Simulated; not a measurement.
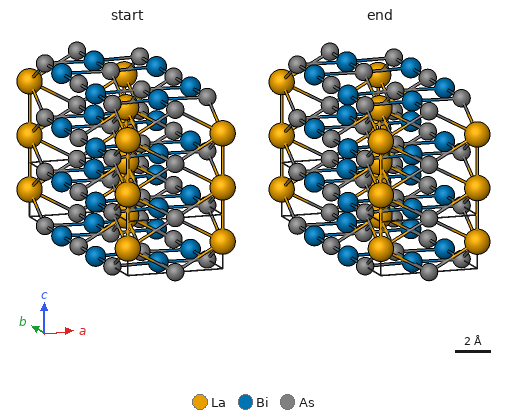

The structure of a crystal of LaBi₂As₃ (built on the SrCu2O3-65 type type) before (left) and after (right) a relaxation, at one scale.

Style: ball-and-stick. Shown: the conventional cell (2 times the calculation's cell), repeated 1 × 1 × 3 with one cell outlined, slightly off an axis. Lengths and directions refer to the drawn axes.

The calculation used DFT, r2SCAN+rVV10, plane waves, PAW. (plane-wave cutoff 500 eV; k-point mesh 4 × 4 × 8; occupations fermi dirac; smearing width 0.03 eV; no spin polarisation; cell and atoms relaxed; force threshold 0.01 eV/Å; at most 120 steps)

**What changed between the two?**

The largest moves relative to the cell, 0.050 Å, are those of Bi atoms. By element the largest moves are Bi 0.050 Å, As 0.024 Å. La stays in place. Cell: a 5.781 → 5.881 Å (+1.7 %), b 17.123 → 17.272 Å (+0.9 %), c 3.186 → 3.156 Å (−0.9 %). Volume +1.6 %. Some distances before and after: As–Bi 2.916 → 2.967 Å, As–Bi 2.903 → 2.947 Å, As–La 3.300 → 3.337 Å, As–La 3.125 → 3.158 Å. Bond angles that change, for instance: As–Bi–As 169.4° → 172.3°, Bi–As–Bi 169.4° → 172.3°. The space group stays Cmmm (No. 65). The energy falls by 5.5 meV per atom in 4 accepted moves (5 points after the start). The largest force component goes from 0.12 to 0.00099 eV/Å. The pressure goes from 1.38 to 0.01 GPa. The SCF was repeated once at an unchanged geometry on a basis and grid sized afresh for the cell, which shifted the energy by 0.1 meV per atom at most.

Run time: the r2SCAN+rVV10 relaxation behind this (6 atoms in its input) needed 6.3 min on 2 threads of Intel Xeon at 2.5 GHz (Skylake/Cascade Lake), with a peak memory of 1.4 GiB. The command was `dft run input.yaml --threads 2 --pin off --max-ram 2211MiB --backend cpu --events-out ev --progress --plain --runs-dir out`. The host was shared, so the time is rough. The program was a development build.
